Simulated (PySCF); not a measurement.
**C₅H₁₄O₃Si₂: density, localisation and related maps**

Input file:

```
{"job": {"kind": "uv", "xc": "CAM-B3LYP", "basis": "def2-SVPD", "ip": true}, "charge": 0, "multiplicity": 1}
C     -2.185698     1.664903     0.629281
Si    -1.418131     0.056161     0.083476
C     -0.545490     0.218780    -1.569707
C     -2.686862    -1.322700     0.001775
O     -0.302567    -0.320530     1.293781
C      0.679975    -1.283413     1.189063
C      1.968072    -0.824524     0.533256
O      2.836702    -1.589754     0.192232
O      2.078155     0.492682     0.383036
Si     3.523070     1.060110    -0.359479
H     -2.646001     1.555276     1.623316
H     -2.965449     1.994226    -0.075087
H     -1.421333     2.454202     0.694352
H     -1.277021     0.399275    -2.373657
H      0.008048    -0.697385    -1.832404
H      0.168345     1.055743    -1.558354
H     -3.178019    -1.457325     0.978106
H     -2.223821    -2.282288    -0.278936
H     -3.466448    -1.101207    -0.744558
H      0.367378    -2.194208     0.642046
H      0.968672    -1.628558     2.199175
H      4.703784     0.718654     0.475076
H      3.314366     2.531542    -0.393951
H      3.635210     0.518133    -1.739080
```

Run with:

```sh
OMP_NUM_THREADS=1 python probes_run.py task.json out
```

Geometry: PBE0-D3(BJ)/def2-SVP.

Computed with PySCF 2.14.0, CAM-B3LYP/def2-SVPD, SCF density, gas phase.

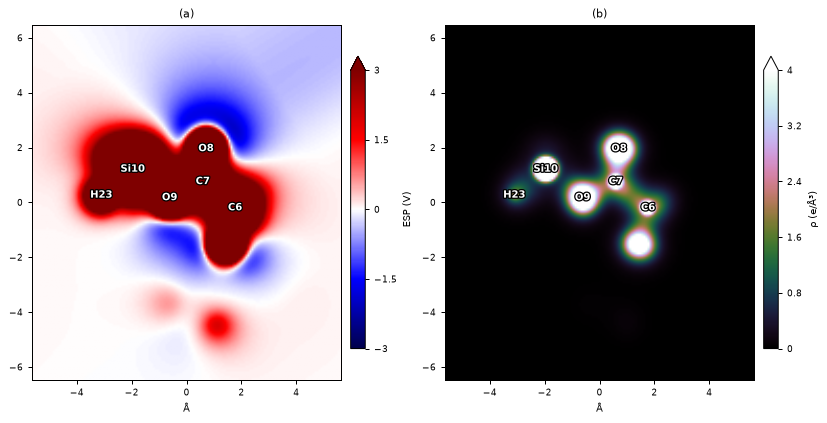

Figure 1. (a) electrostatic potential; (b) electron density on the plane of atoms C6, C7 and O8.

What do the fields say about this system?

The section cuts through C, O, Si and H sites. C–O (1.21 Å): the density is about 3.4 e/Å³ at the midpoint. C–C (1.52 Å): ρ at the midpoint is about 1.8 e/Å³. C–O (1.33 Å): ρ at the midpoint is about 2.5 e/Å³. In this plane, outside the dense part of the molecule, the potential is most negative (−1.9 V) near O8.

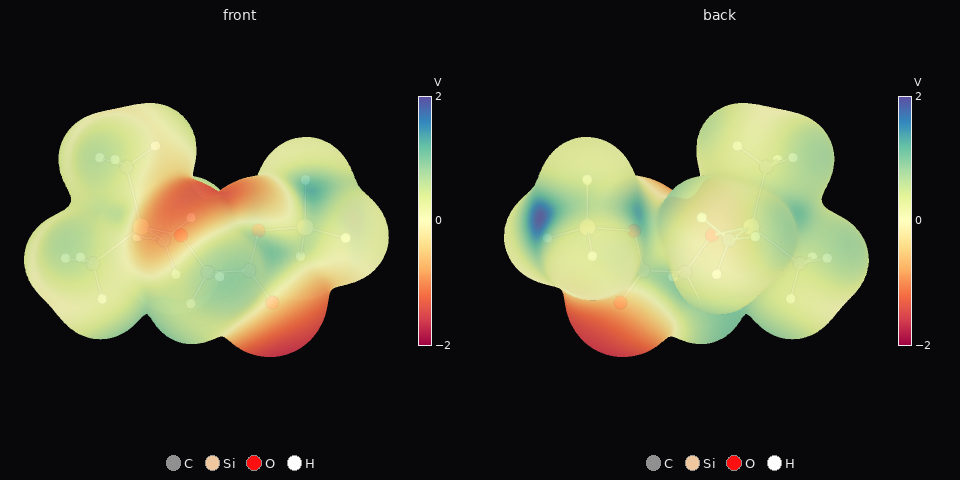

Figure 2. The electrostatic potential painted on the density surface at 0.002 e/bohr³, seen from the front and from behind; the colour scale runs from red (negative) to blue (positive).

Which sites attract a positive test charge, and which a negative one?

A positive charge is drawn to the negative regions and a negative charge to the positive ones. The most negative region (about −1.6 V) lies over O8, the most positive (about +1.6 V) over Si10. O8 is a likely acceptor of a hydrogen bond.

A run of the TDDFT CAM-B3LYP/def2-SVPD calculation behind this (24 atoms in its input) took 12 min on one thread of Arm Neoverse V2, with a peak memory of 1.9 GiB. The host was shared with other jobs.
